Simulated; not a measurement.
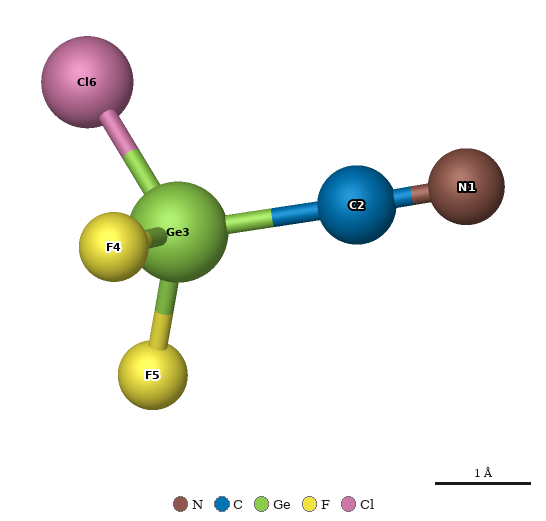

This is the input geometry for a relaxation of GeCNClF₂. Style: ball-and-stick. Shown from a free direction.

The start comes from PBE-D4/def2-SVP.

Level of theory: RKS PBE0-D4/def2-TZVP.

Input file:
```yaml
crystal:
  periodic: [false, false, false]
  atoms:
    - {symbol: N, position_ang: [1.838409, -1.360890, 1.182689]}
    - {symbol: C, position_ang: [1.007346, -0.760608, 0.614174]}
    - {symbol: Ge, position_ang: [-0.352685, 0.236067, -0.285362]}
    - {symbol: F, position_ang: [-1.548225, -0.865752, -0.876386]}
    - {symbol: F, position_ang: [0.346808, 1.006455, -1.667313]}
    - {symbol: Cl, position_ang: [-1.249553, 1.680729, 0.985997]}
basis:
  gaussian: {orbitals: def2-TZVP}
hamiltonian: {xc: pbe0, dispersion: d4}
relax: {f_tol: 0.005, max_steps: 150}
```

What does the optimiser find from here?

The largest moves after the best rigid fit, 0.032 Å, are those of N1, F4 and F5. Largest moves by element: F 0.032 Å, N 0.032 Å, Cl 0.031 Å, C 0.010 Å, Ge 0.006 Å. Some distances before and after: Ge3–Cl6 2.123 → 2.090 Å, Ge3–F4 1.730 → 1.702 Å, N1–C2 1.172 → 1.150 Å, C2–Ge3 1.911 → 1.898 Å. The energy falls by 1.59 kcal/mol in 4 geometry steps. The largest force component goes from 1.8 to 0.0017 eV/Å.

Final geometry:

```xyz
6

N     1.8170   -1.3475    1.1635
C     1.0016   -0.7576    0.6072
Ge   -0.3508    0.2364   -0.2800
F    -1.5252   -0.8502   -0.8605
F     0.3403    0.9929   -1.6390
Cl   -1.2407    1.6620    0.9626
```

Cost: a run of the PBE0-D4/def2-TZVP relaxation behind this (6 atoms in its input) took 12 s (wall time) on 4 threads of Intel Xeon 6975P-C. Launch command: `dft run in.yaml --threads 4 --pin off --events-out ev --progress --plain --max-ram 10444MiB`. The host was shared with other jobs. The program was a development build.
